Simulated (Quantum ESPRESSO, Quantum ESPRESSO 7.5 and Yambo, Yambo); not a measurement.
# A GW chain in Yambo: LiBr (honeycomb monolayer)

Wanted: ground state, empty states, screening and self-energy for LiBr (honeycomb monolayer).

Method: PBE and many-body steps on it, plane waves, in Quantum ESPRESSO 7.5 and Yambo 5.3.0.

### 1. Starting point

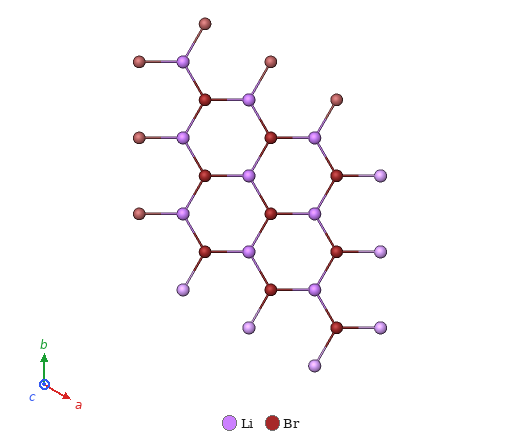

Start, viewed from above; lithium purple, bromine red. 3×3×1 cells are drawn. Some periodic images of atoms are drawn too.

The cell holds 2 atoms: 1 Li and 1 Br. Cell: a = 4.238 Å, b = 4.238 Å, c = 14.000 Å, α = 90.0°, β = 90.0°, γ = 120.0°. Vacuum lies along c.

The structure was relaxed with PBE. The runs that relaxed it are not among those shown.

### 2. Ground state

This step: Quantum ESPRESSO 7.5; DFT, PBE, plane waves, norm-conserving pseudopotentials.

The ground-state density comes first.

pw.in

```
&control
  calculation = 'scf'
  prefix = 'x'
  outdir = 'o'
  pseudo_dir = 'pseudo'
/
&system
  ibrav = 0
  nat = 2
  ntyp = 2
  ecutwfc = 76.0
  nbnd = 15
  force_symmorphic = .true.
/
&electrons
  conv_thr = 1e-10
  electron_maxstep = 80
  mixing_beta = 0.5
/
ATOMIC_SPECIES
  Li 6.94 Li.upf
  Br 79.904 Br.upf
CELL_PARAMETERS angstrom
  4.2378004608 -0.0000000002 0.0000000000
  -2.1189002302 3.6700428553 0.0000000000
  0.0000000000 0.0000000000 14.0000000000
ATOMIC_POSITIONS crystal
  Li 0.3333333333 0.6666666667 0.4998186375
  Br 0.6666666667 0.3333333333 0.5001813625
K_POINTS automatic
  9 9 1 0 0 0
```

The run is started by

```bash
$ OMP_NUM_THREADS=1 mpirun -n 4 pw.x -nk 4 -in pw.in > pw.out
```

Log:

```text
Program PWSCF v.7.5 starts

     This program is part of the open-source Quantum ESPRESSO suite
     for quantum simulation of materials; please cite
         "P. Giannozzi et al., J. Phys.:Condens. Matter 21 395502 (2009);
         "P. Giannozzi et al., J. Phys.:Condens. Matter 29 465901 (2017);
         "P. Giannozzi et al., J. Chem. Phys. 152 154105 (2020);
     in publications or presentations arising from this work. More details at
     Message from routine setup:
     using ibrav=0 with symmetry is DISCOURAGED, use correct ibrav instead

     G-vector sticks info

     bravais-lattice index     =            0
     lattice parameter (alat)  =       8.0083  a.u.
     unit-cell volume          =    1469.3873 (a.u.)^3
     number of atoms/cell      =            2
     number of atomic types    =            2
     number of electrons       =        20.00
     number of Kohn-Sham states=           15
     kinetic-energy cutoff     =      76.0000  Ry
     charge density cutoff     =     304.0000  Ry
     scf convergence threshold =      1.0E-10
     mixing beta               =       0.5000
     number of iterations used =            8  plain     mixing
     Exchange-correlation= PBE
                           (   1   4   3   4   0   0   0)

     celldm(1)=   8.008282  celldm(2)=   0.000000  celldm(3)=   0.000000
     celldm(4)=   0.000000  celldm(5)=   0.000000  celldm(6)=   0.000000

     crystal axes: (cart. coord. in units of alat)
               a(1) = (   1.000000  -0.000000   0.000000 )
               a(2) = (  -0.500000   0.866025   0.000000 )
               a(3) = (   0.000000   0.000000   3.303601 )

     reciprocal axes: (cart. coord. in units 2 pi/alat)
               b(1) = (  1.000000  0.577350 -0.000000 )
               b(2) = (  0.000000  1.154701 -0.000000 )
               b(3) = ( -0.000000 -0.000000  0.302700 )
     Pseudo is Norm-conserving, Zval =  3.0
     Generated using ONCVPSP code by D. R. Hamann
     Using radial grid of 1944 points,  4 beta functions with:
     Pseudo is Norm-conserving + core correction, Zval = 17.0
     Generated using ONCVPSP code by D. R. Hamann
     Using radial grid of 1098 points,  6 beta functions with:
     Li                3.00     6.94000     Li( 1.00)
     Br               17.00    79.90400     Br( 1.00)

      6 Sym. Ops. (no inversion) found

   Cartesian axes

     site n.     atom                  positions (alat units)
         1        Li     tau(   1) = (  -0.0000000   0.5773503   1.6512011  )
         2        Br     tau(   2) = (   0.5000000   0.2886751   1.6523994  )

     number of k points=    12
                       cart. coord. in units 2pi/alat
        k(    1) = (   0.0000000   0.0000000   0.0000000), wk =   0.0246914
        k(    2) = (   0.0000000   0.1283001   0.0000000), wk =   0.1481481
        k(    3) = (   0.0000000   0.2566001   0.0000000), wk =   0.1481481
        k(    4) = (   0.0000000   0.3849002   0.0000000), wk =   0.1481481
        k(    5) = (   0.0000000   0.5132002   0.0000000), wk =   0.1481481
        k(    6) = (   0.1111111   0.1924501   0.0000000), wk =   0.1481481
        k(    7) = (   0.1111111   0.3207501   0.0000000), wk =   0.2962963
        k(    8) = (   0.1111111   0.4490502   0.0000000), wk =   0.2962963
        k(    9) = (   0.1111111   0.5773503   0.0000000), wk =   0.1481481
        k(   10) = (   0.2222222   0.3849002   0.0000000), wk =   0.1481481
        k(   11) = (   0.2222222   0.5132002   0.0000000), wk =   0.2962963
        k(   12) = (   0.3333333   0.5773503   0.0000000), wk =   0.0493827

     Dense  grid:   131511 G-vectors     FFT dimensions: (  45,  45, 150)

     Initial potential from superposition of free atoms

     starting charge      19.9954, renormalised to      20.0000
     Starting wfcs are   11 randomized atomic wfcs +    4 random wfcs

     per-process dynamical memory:    85.5 Mb

     Self-consistent Calculation

     iteration #  1     ecut=    76.00 Ry     beta= 0.50

     Threshold (ethr) on eigenvalues was too large:
     Diagonalizing with lowered threshold

     total energy              =    -285.36956595 Ry
     estimated scf accuracy    <       0.05020817 Ry

     iteration #  2     ecut=    76.00 Ry     beta= 0.50

     total energy              =    -285.37677089 Ry
     estimated scf accuracy    <       0.00405540 Ry

     iteration #  3     ecut=    76.00 Ry     beta= 0.50

     total energy              =    -285.37705159 Ry
     estimated scf accuracy    <       0.00071748 Ry

     iteration #  4     ecut=    76.00 Ry     beta= 0.50

     total energy              =    -285.37712196 Ry
     estimated scf accuracy    <       0.00001494 Ry

     iteration #  5     ecut=    76.00 Ry     beta= 0.50

     total energy              =    -285.37712449 Ry
     estimated scf accuracy    <       0.00000459 Ry

     iteration #  6     ecut=    76.00 Ry     beta= 0.50

     total energy              =    -285.37712515 Ry
     estimated scf accuracy    <       0.00000008 Ry

     iteration #  7     ecut=    76.00 Ry     beta= 0.50

     total energy              =    -285.37712519 Ry
     estimated scf accuracy    <       0.00000001 Ry

     iteration #  8     ecut=    76.00 Ry     beta= 0.50

     total energy              =    -285.37712519 Ry
     estimated scf accuracy    <          1.8E-09 Ry

     iteration #  9     ecut=    76.00 Ry     beta= 0.50

     End of self-consistent calculation

          k = 0.0000 0.0000 0.0000 ( 16381 PWs)   bands (ev):

   -63.2484 -63.2484 -63.1915 -63.1915 -63.1758 -48.7111 -17.3657  -5.4811
    -5.1729  -5.1729   0.2836   1.7139   2.0618   3.4979   3.9041

          k = 0.0000 0.1283 0.0000 ( 16399 PWs)   bands (ev):

   -63.2484 -63.2484 -63.1915 -63.1915 -63.1758 -48.7110 -17.3538  -5.4348
    -5.3480  -5.2289   0.4991   1.7834   2.2105   3.4744   3.9877

          k = 0.0000 0.2566 0.0000 ( 16421 PWs)   bands (ev):

   -63.2484 -63.2483 -63.1915 -63.1915 -63.1758 -48.7109 -17.3235  -5.7459
    -5.3637  -5.3124   1.0351   1.9370   2.6004   3.5221   3.9069

          k = 0.0000 0.3849 0.0000 ( 16455 PWs)   bands (ev):

     [... further k-points ...]

     highest occupied, lowest unoccupied level (ev):    -4.9869    0.2836

!    total energy              =    -285.37712519 Ry
     estimated scf accuracy    <          2.3E-11 Ry

     The total energy is the sum of the following terms:
     one-electron contribution =    -502.52382550 Ry
     hartree contribution      =     241.98814418 Ry
     xc contribution           =     -47.93968457 Ry
     ewald contribution        =      23.09824070 Ry

     convergence has been achieved in   9 iterations

     XML data file, charge density, pseudopotentials, collected wavefunctions

=------------------------------------------------------------------------------=
   JOB DONE.
=------------------------------------------------------------------------------=
```

Wall time 14 s (4 MPI ranks of Arm Neoverse V1, shared host); peak memory 0.54 GiB.

This step gave:

```
total energy               : -3882.7536 eV
gap                        : 5.270 eV
k of the valence top       : 0.3333, 0.3333, 0
k of the conduction bottom : 0, 0, 0
least direct gap           : 5.456 eV
```

The gap is indirect, with the least direct gap 0.19 eV higher.

### 3. Bands along the symmetry lines

The cheap functional maps the bands first; the places of the edges decide which points the dearer methods must see.

pw.in

```
&control
  calculation = 'bands'
  prefix = 'x'
  outdir = 'o'
  pseudo_dir = 'pseudo'
/
&system
  ibrav = 0
  nat = 2
  ntyp = 2
  ecutwfc = 76.0
  nbnd = 16
  force_symmorphic = .true.
/
&electrons
  conv_thr = 1e-9
  electron_maxstep = 80
  diago_full_acc = .true.
  diago_thr_init = 5e-6
/
ATOMIC_SPECIES
  Li 6.94 Li.upf
  Br 79.904 Br.upf
CELL_PARAMETERS angstrom
  4.2378004608 -0.0000000002 0.0000000000
  -2.1189002302 3.6700428553 0.0000000000
  0.0000000000 0.0000000000 14.0000000000
ATOMIC_POSITIONS crystal
  Li 0.3333333333 0.6666666667 0.4998186375
  Br 0.6666666667 0.3333333333 0.5001813625
K_POINTS crystal
  25
  0.00000000 0.00000000 0.00000000 1
  0.06250000 0.00000000 0.00000000 1
  0.12500000 0.00000000 0.00000000 1
  0.18750000 0.00000000 0.00000000 1
  0.25000000 0.00000000 0.00000000 1
  0.31250000 0.00000000 0.00000000 1
  0.37500000 0.00000000 0.00000000 1
  0.43750000 0.00000000 0.00000000 1
  0.50000000 0.00000000 0.00000000 1
  0.47916667 0.04166667 0.00000000 1
  0.45833333 0.08333333 0.00000000 1
  0.43750000 0.12500000 0.00000000 1
  0.41666666 0.16666666 0.00000000 1
  0.39583333 0.20833333 0.00000000 1
  0.37500000 0.25000000 0.00000000 1
  0.35416666 0.29166666 0.00000000 1
  0.33333333 0.33333333 0.00000000 1
  0.29166666 0.29166666 0.00000000 1
  0.25000000 0.25000000 0.00000000 1
  0.20833333 0.20833333 0.00000000 1
  0.16666666 0.16666666 0.00000000 1
  0.12500000 0.12500000 0.00000000 1
  0.08333333 0.08333333 0.00000000 1
  0.04166667 0.04166667 0.00000000 1
  0.00000000 0.00000000 0.00000000 1
```

Log:

```text
[banner, memory and clock lines left out]
Program PWSCF v.7.5 starts

     Atomic positions and unit cell read from directory:
     o/x.save/

     Message from routine setup:
     using ibrav=0 with symmetry is DISCOURAGED, use correct ibrav instead

     G-vector sticks info

     bravais-lattice index     =            0
     lattice parameter (alat)  =       8.0083  a.u.
     unit-cell volume          =    1469.3873 (a.u.)^3
     number of atoms/cell      =            2
     number of atomic types    =            2
     number of electrons       =        20.00
     number of Kohn-Sham states=           16
     kinetic-energy cutoff     =      76.0000  Ry
     charge density cutoff     =     304.0000  Ry
     Exchange-correlation= PBE
                           (   1   4   3   4   0   0   0)

     celldm(1)=   8.008282  celldm(2)=   0.000000  celldm(3)=   0.000000
     celldm(4)=   0.000000  celldm(5)=   0.000000  celldm(6)=   0.000000

     crystal axes: (cart. coord. in units of alat)
               a(1) = (   1.000000  -0.000000   0.000000 )
               a(2) = (  -0.500000   0.866025   0.000000 )
               a(3) = (   0.000000   0.000000   3.303601 )

     reciprocal axes: (cart. coord. in units 2 pi/alat)
               b(1) = (  1.000000  0.577350 -0.000000 )
               b(2) = (  0.000000  1.154701 -0.000000 )
               b(3) = ( -0.000000 -0.000000  0.302700 )
     Pseudo is Norm-conserving, Zval =  3.0
     Generated using ONCVPSP code by D. R. Hamann
     Using radial grid of 1944 points,  4 beta functions with:
     Pseudo is Norm-conserving + core correction, Zval = 17.0
     Generated using ONCVPSP code by D. R. Hamann
     Using radial grid of 1098 points,  6 beta functions with:
     Li                3.00     6.94000     Li( 1.00)
     Br               17.00    79.90400     Br( 1.00)

      6 Sym. Ops. (no inversion) found

   Cartesian axes

     site n.     atom                  positions (alat units)
         1        Li     tau(   1) = (  -0.0000000   0.5773503   1.6512011  )
         2        Br     tau(   2) = (   0.5000000   0.2886751   1.6523994  )

     number of k points=    25
                       cart. coord. in units 2pi/alat
        k(    1) = (   0.0000000   0.0000000   0.0000000), wk =   0.0800000
        k(    2) = (   0.0625000   0.0360844   0.0000000), wk =   0.0800000
        k(    3) = (   0.1250000   0.0721688   0.0000000), wk =   0.0800000
[...]
[... 13 further rows ...]
        k(   24) = (   0.0416667   0.0721688   0.0000000), wk =   0.0800000
        k(   25) = (   0.0000000   0.0000000   0.0000000), wk =   0.0800000

     Dense  grid:   131511 G-vectors     FFT dimensions: (  45,  45, 150)

     The potential is recalculated from file :
     o/x.save/charge-density

     Starting wfcs are   11 randomized atomic wfcs +    5 random wfcs

     Band Structure Calculation

     End of band structure calculation

          k = 0.0000 0.0000 0.0000 ( 16381 PWs)   bands (ev):

   -63.2484 -63.2484 -63.1916 -63.1916 -63.1759 -48.7111 -17.3657  -5.4811
    -5.1729  -5.1729   0.2836   1.7139   2.0618   3.4980   3.9041   3.9043

          k = 0.0625 0.0361 0.0000 ( 16405 PWs)   bands (ev):

   -63.2484 -63.2484 -63.1916 -63.1916 -63.1759 -48.7111 -17.3619  -5.4662
[...]
k = 0.1250 0.0722 0.0000 ( 16405 PWs)   bands (ev):

[...]
k = 0.0417 0.0722 0.0000 ( 16411 PWs)   bands (ev):

[...]
k = 0.0000 0.0000 0.0000 ( 16381 PWs)   bands (ev):

   -63.2484 -63.2484 -63.1916 -63.1916 -63.1759 -48.7111 -17.3657  -5.4811
    -5.1729  -5.1729   0.2836   1.7139   2.0618   3.4979   3.9041   3.9042

     XML data file, pseudopotentials, collected wavefunctions
```

It took 13 s on 4 MPI ranks; peak memory 0.42 GiB; 50 s of CPU time.

Numbers from this step:

- gap: 5.271 eV
- k of the valence top: 0.3333, 0.3333, 0
- k of the conduction bottom: 0, 0, 0
- least direct gap: 5.456 eV

The gap is 5.271 eV, as in the run before at this level.

The electronic bands at the labelled points (eV, zero at the top of the highest filled band):

| point | band 7 | band 8 | band 9 | band 10 | band 11 | band 12 | band 13 | band 14 |
| --- | --- | --- | --- | --- | --- | --- | --- | --- |
| Γ | -12.38 | -0.49 | -0.19 | -0.19 | 5.27 | 6.70 | 7.05 | 8.48 |
| M | -12.27 | -1.42 | -0.62 | -0.06 | 6.94 | 7.21 | 8.80 | 9.17 |
| K | -12.26 | -1.33 | -0.96 | 0.00 | 7.31 | 8.67 | 9.07 | 9.09 |
| Γ | -12.38 | -0.49 | -0.19 | -0.19 | 5.27 | 6.70 | 7.05 | 8.48 |

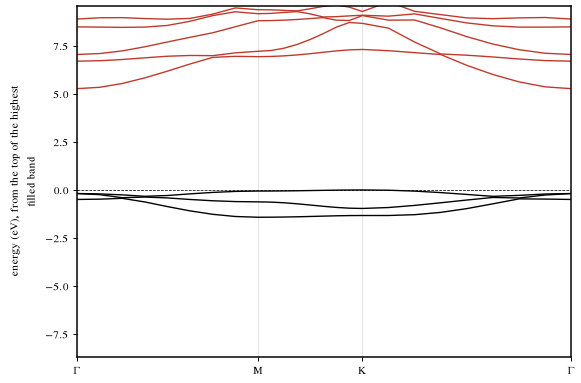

Electronic bands along the path; lines of filled and empty bands in two colours.

### 4. Empty states on the mesh, 6×6×1 mesh, 112 bands

The sums over transitions need many empty states on a uniform mesh; this step solves for them.

pw.in

```
&control
  calculation = 'nscf'
  prefix = 'x'
  outdir = 'o'
  pseudo_dir = 'pseudo'
/
&system
  ibrav = 0
  nat = 2
  ntyp = 2
  ecutwfc = 76.0
  nbnd = 112
  force_symmorphic = .true.
/
&electrons
  conv_thr = 1e-9
  electron_maxstep = 80
  diago_full_acc = .true.
  diago_thr_init = 5e-6
/
ATOMIC_SPECIES
  Li 6.94 Li.upf
  Br 79.904 Br.upf
CELL_PARAMETERS angstrom
  4.2378004608 -0.0000000002 0.0000000000
  -2.1189002302 3.6700428553 0.0000000000
  0.0000000000 0.0000000000 14.0000000000
ATOMIC_POSITIONS crystal
  Li 0.3333333333 0.6666666667 0.4998186375
  Br 0.6666666667 0.3333333333 0.5001813625
K_POINTS automatic
  6 6 1 0 0 0
```

Log:

```text
[banner, memory and clock lines left out]
Program PWSCF v.7.5 starts

     Atomic positions and unit cell read from directory:
     o/x.save/

     Message from routine setup:
     using ibrav=0 with symmetry is DISCOURAGED, use correct ibrav instead

     G-vector sticks info

     bravais-lattice index     =            0
     lattice parameter (alat)  =       8.0083  a.u.
     unit-cell volume          =    1469.3873 (a.u.)^3
     number of atoms/cell      =            2
     number of atomic types    =            2
     number of electrons       =        20.00
     number of Kohn-Sham states=          112
     kinetic-energy cutoff     =      76.0000  Ry
     charge density cutoff     =     304.0000  Ry
     Exchange-correlation= PBE
                           (   1   4   3   4   0   0   0)

     celldm(1)=   8.008282  celldm(2)=   0.000000  celldm(3)=   0.000000
     celldm(4)=   0.000000  celldm(5)=   0.000000  celldm(6)=   0.000000

     crystal axes: (cart. coord. in units of alat)
               a(1) = (   1.000000  -0.000000   0.000000 )
               a(2) = (  -0.500000   0.866025   0.000000 )
               a(3) = (   0.000000   0.000000   3.303601 )

     reciprocal axes: (cart. coord. in units 2 pi/alat)
               b(1) = (  1.000000  0.577350 -0.000000 )
               b(2) = (  0.000000  1.154701 -0.000000 )
               b(3) = ( -0.000000 -0.000000  0.302700 )
     Pseudo is Norm-conserving, Zval =  3.0
     Generated using ONCVPSP code by D. R. Hamann
     Using radial grid of 1944 points,  4 beta functions with:
     Pseudo is Norm-conserving + core correction, Zval = 17.0
     Generated using ONCVPSP code by D. R. Hamann
     Using radial grid of 1098 points,  6 beta functions with:
     Li                3.00     6.94000     Li( 1.00)
     Br               17.00    79.90400     Br( 1.00)

      6 Sym. Ops. (no inversion) found

   Cartesian axes

     site n.     atom                  positions (alat units)
         1        Li     tau(   1) = (  -0.0000000   0.5773503   1.6512011  )
         2        Br     tau(   2) = (   0.5000000   0.2886751   1.6523994  )

     number of k points=     7
                       cart. coord. in units 2pi/alat
        k(    1) = (   0.0000000   0.0000000   0.0000000), wk =   0.0555556
        k(    2) = (   0.0000000   0.1924501   0.0000000), wk =   0.3333333
        k(    3) = (   0.0000000   0.3849002   0.0000000), wk =   0.3333333
        k(    4) = (  -0.0000000  -0.5773503   0.0000000), wk =   0.1666667
        k(    5) = (   0.1666667   0.2886751   0.0000000), wk =   0.3333333
        k(    6) = (   0.1666667   0.4811252   0.0000000), wk =   0.6666667
        k(    7) = (   0.3333333   0.5773503   0.0000000), wk =   0.1111111

     Dense  grid:   131511 G-vectors     FFT dimensions: (  45,  45, 150)

     The potential is recalculated from file :
     o/x.save/charge-density

     Starting wfcs are   11 randomized atomic wfcs +  101 random wfcs

     Band Structure Calculation

     End of band structure calculation

          k = 0.0000 0.0000 0.0000 ( 16381 PWs)   bands (ev):

   -63.2484 -63.2484 -63.1916 -63.1916 -63.1759 -48.7111 -17.3657  -5.4811
    -5.1729  -5.1729   0.2836   1.7139   2.0618   3.4979   3.9041   3.9041
     4.0221   6.3295   6.7251   8.3523   8.3523   9.5711  10.4122  10.7212
[...]
k = 0.0000 0.1925 0.0000 ( 16411 PWs)   bands (ev):

[...]
k = 0.0000 0.3849 0.0000 ( 16455 PWs)   bands (ev):

[...]
30.8232  30.8917  31.2786  31.3180  32.1306  32.2337  32.4205  32.4589
    33.4766  33.5304  33.6732  33.8198  33.9903  34.3237  34.4784  34.5005

          k =-0.0000-0.5774 0.0000 ( 16436 PWs)   bands (ev):

     [... further k-points ...]

     highest occupied, lowest unoccupied level (ev):    -4.9869    0.2836

     XML data file, pseudopotentials, collected wavefunctions
```

Wall time 33 s (4 MPI ranks); peak memory 0.93 GiB.

Numbers from this step:

- gap: 5.271 eV
- k of the valence top: 0.3333, 0.3333, 0
- k of the conduction bottom: 0, 0, 0
- least direct gap: 5.456 eV
- k points computed: 7
- lowest point of the top converged band, above the valence top: 37.32 eV

On this mesh the gap is 5.271 eV.

(Continued in part 2 of 2.)

[Paths, hosts, dates, memory and timing lines, banners, echoed tables and standing remarks are left out of the program output.]

[Logs are printed without paths, hosts, clocks, repeated set-up lines and the standing remarks that a program may print on its own settings, such as how far it seeks lower states.]

[Runs of the session that timed out or met a known fault of the program may be left out.]

[Hosts, paths, dates, database ids (printed as entryN), source tags and the programs' standing remarks are cut or masked in the printed files.]
